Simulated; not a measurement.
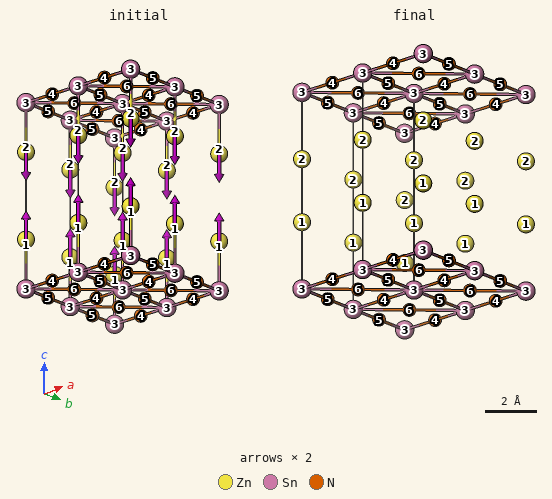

The structure of a crystal of Zn2SnN3 (a generated structure, set up in P6/mmm) (coarse preliminary run) before (left) and after (right) a relaxation, at one scale. The purple arrows give the displacements (the part carried along by the change of the cell is left out), 2 times their true length.

Style: ball-and-stick. Shown: the cell of the calculation, repeated 2 × 2 × 1 with one cell outlined, from a free direction.

Method: DFT PBE, scalar-relativistic, plane waves, PAW.

Input
```yaml
crystal:
  lattice:
    - [3.82500418, 0.0, 0.0]
    - [-1.91250209, 3.31255079, 0.0]
    - [0.0, 0.0, 7.53119341]
  atoms:
    - { symbol: Zn, position: [0.0, 0.0, 0.26510364] }
    - { symbol: Zn, position: [0.0, 0.0, 0.73489636] }
    - { symbol: Sn, position: [0.0, 0.0, 0.0] }
    - { symbol: "N", position: [0.5, 0.0, 0.0] }
    - { symbol: "N", position: [0.0, 0.5, 0.0] }
    - { symbol: "N", position: [0.5, 0.5, 0.0] }
basis:
  ecutwfc: 420
kpoints:
  mp_grid: { grid: [6, 6, 2] }
hamiltonian:
  xc: pbe
scf:
  occupations: { method: gaussian, width: 0.1 }
  lower_state_search: "off"
output:
  forces: true
  stress: true
  eigenvalues: true
relax:
  adjacent_minimum: "off"
  f_tol: 0.04
  max_steps: 70
  cell: { stress_tol: 0.4 }
```

Command:
```bash
dft run input.yaml --threads 1 --pin off --max-ram 2560MiB --backend cpu --events-out ev --progress --plain --runs-dir out
```

Summarise the run.

The largest moves relative to the cell, 0.59 Å, are those of Zn1 and Zn2. Zn2 goes along −c. N and Sn stay in place. The volume changes by +41.8 %, with a = b 3.825 → 4.435 Å (+15.9 %), c 7.531 → 7.946 Å (+5.5 %). Near-neighbour distances that change, for instance: Zn1–Sn3 1.997 → 2.699 Å, N4–N5 1.913 → 2.217 Å, Sn3–N4 1.913 → 2.217 Å. Near contacts open: Zn1–Sn3 (2.00 → 2.70 Å), Zn2–Sn3 (2.00 → 2.70 Å). The space group stays P6/mmm (No. 191). Over 7 accepted moves (9 points after the start) the energy falls by 1829 meV per atom. Largest force component: 13 eV/Å at the start, 0.0016 eV/Å at the end. The pressure goes from 72.47 to 0.09 GPa. At 2 points the geometry stayed and the basis and grid were re-selected for the new cell (energy shift of 41.9 meV per atom at most each time). Cost: 93 s on 1 thread of Intel(R) Xeon(R) Processor @ 2.50GHz (Skylake/Cascade Lake), on a shared host, peak memory 0.44 GiB.

Limits of the set-up: the k-point mesh may be coarse for a cell with partly filled bands; without a dispersion correction the spacing of layers or molecules that only dispersion holds together is unreliable.
